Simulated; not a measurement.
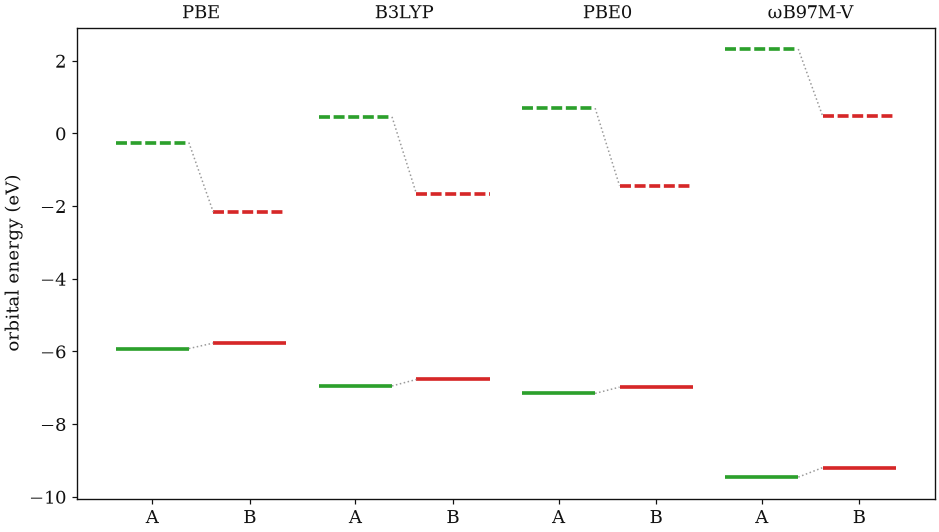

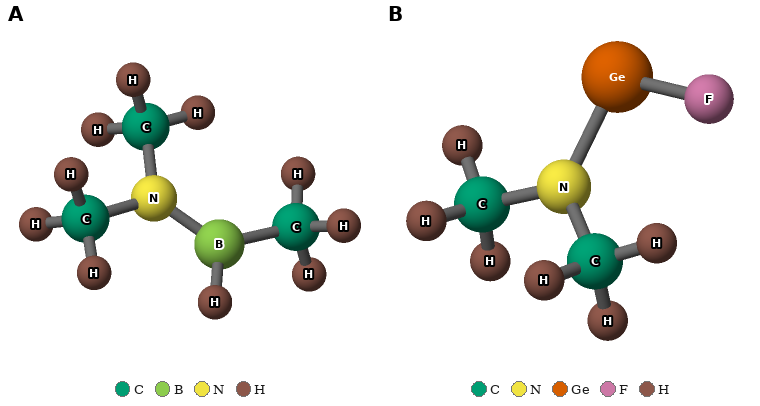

One change: A, C₃H₁₀BN (SMILES CBN(C)C), becomes B, C₂H₆FGeN (SMILES C[N](C)[Ge][F]). CH₄B (bound through B) on N is replaced by GeF (bound through Ge). HOMO (solid) and LUMO (dashed) computed in def2-TZVPP at PBE0-D4/def2-TZVP geometries, both minima by their frequencies, gas phase. Empty levels above zero depend strongly on the basis.

What does the change do to HOMO and LUMO?

PBE: the HOMO rises by 0.15 eV, the LUMO falls by 1.91 eV, and the separation goes from 5.67 to 3.61 eV. B3LYP: the HOMO rises by 0.18 eV, the LUMO falls by 2.11 eV, and the separation goes from 7.41 to 5.11 eV. PBE0: the HOMO rises by 0.17 eV, the LUMO falls by 2.13 eV, and the separation goes from 7.85 to 5.55 eV. ωB97M-V: the HOMO rises by 0.26 eV, the LUMO falls by 1.85 eV, and the separation goes from 11.78 to 9.67 eV.

Do the functionals agree on the effect?

They agree on the direction for both levels; the HOMO shift lies between 0.15 and 0.26 eV and the LUMO shift between −2.13 and −1.85 eV, while the separations themselves differ by up to 6.1 eV between functionals.

Caveats: one conformer of each flexible molecule.
